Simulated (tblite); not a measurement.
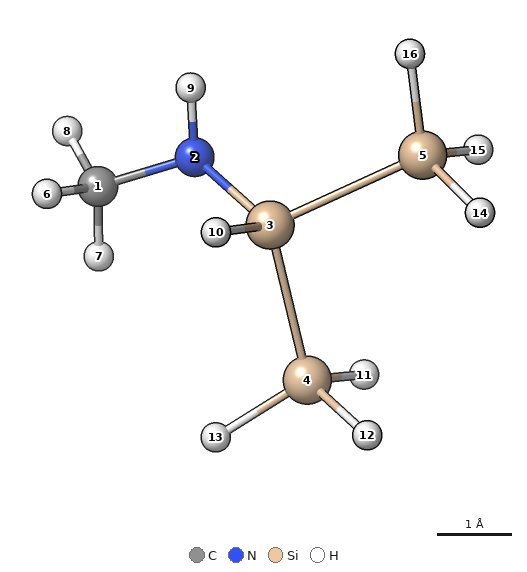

CH₁₁NSi₃, before the relaxation. A ball-and-stick model, seen at a tilt.

All numbers below come from GFN2-xTB geometry optimisation, gas phase in tblite 0.8.0.

```xyz
16

C    -0.9464    2.2767   -0.5018
N     0.1862    1.3960   -0.3605
Si    0.1754   -0.0970    0.5171
Si   -1.3790   -1.6382   -0.2606
Si    2.1754   -1.2570    0.4138
H    -1.2914    2.6726    0.4634
H    -1.7961    1.7775   -0.9899
H    -0.6719    3.1343   -1.1289
H     0.9849    1.9458   -0.0221
H    -0.1266    0.2820    1.9269
H    -1.0711   -2.0625   -1.6482
H    -1.3731   -2.8561    0.6189
H    -2.7525   -1.0595   -0.2161
H     2.1295   -2.4625    1.2719
H     2.4694   -1.6662   -0.9874
H     3.2797   -0.3769    0.8921
```

### Where does the relaxation end?

After 146 geometry steps the energy has fallen by 26.9 kJ/mol. The atom that moves furthest after the best rigid fit is H11 (0.98 Å). Largest moves by element: H 0.98 Å, Si 0.26 Å, C 0.19 Å, N 0.17 Å. Among the contacts that change: Si4–H12 1.502 → 1.467 Å, Si4–H13 1.491 → 1.469 Å, N2–H9 1.027 → 1.009 Å, Si4–H11 1.483 → 1.467 Å. Among the angles between lasting bonds that change: Si4–Si3–Si5 103.3° → 118.3°, Si3–N2–H9 107.4° → 118.1°, N2–Si3–Si5 113.8° → 104.8°. Among other motions, groups turn about Si3–Si4 by about 25°.

Step by step:

| step | E − E(0), kJ/mol |
| --- | --- |
| 0 | 0.00 |
| 1 | -3.80 |
| 2 | -7.24 |
| 3 | -9.22 |
| 4 | -11.13 |
| 5 | -13.10 |
| 6 | -14.83 |
| 7 | -16.42 |
| 8 | -17.61 |
| 9 | -18.41 |
| 10 | -18.99 |
| 17 | -21.10 |
| 24 | -22.63 |
| 31 | -24.72 |
| 39 | -25.73 |
| 46 | -25.93 |
| 53 | -26.11 |
| 60 | -26.16 |
| 67 | -26.23 |
| 74 | -26.27 |
| 82 | -26.36 |
| 89 | -26.48 |
| 96 | -26.52 |
| 103 | -26.58 |
| 110 | -26.65 |
| 117 | -26.74 |
| 125 | -26.79 |
| 132 | -26.82 |
| 139 | -26.86 |
| 146 | -26.90 |

Final geometry:

```xyz
16

C    -0.8830    2.1060   -0.5511
N     0.2465    1.2401   -0.3199
Si    0.1509   -0.2161    0.6101
Si   -1.5761   -1.4707   -0.2984
Si    2.2889   -1.0931    0.5544
H    -1.0597    2.7979    0.2812
H    -1.7752    1.4950   -0.6781
H    -0.7322    2.6932   -1.4597
H     1.1051    1.7693   -0.2871
H    -0.2059    0.0861    2.0286
H    -1.7180   -1.3278   -1.7511
H    -1.3642   -2.8999   -0.0472
H    -2.9054   -1.1615    0.2460
H     2.3273   -2.3313    1.3356
H     2.7531   -1.4417   -0.7910
H     3.3402   -0.2365    1.1164
```

The end point in the same view:

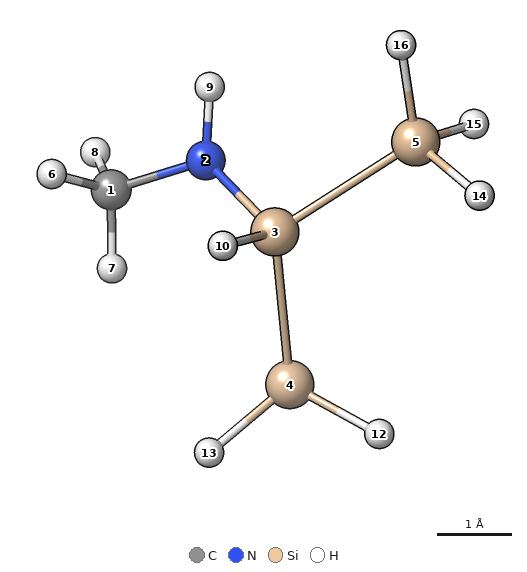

Cost: the GFN2-xTB geometry optimisation behind this (16 atoms in its input) needed 1.1 s of wall time on one thread of Arm Neoverse V1, with a peak memory of 0.18 GiB. The host was shared, so the time is rough.
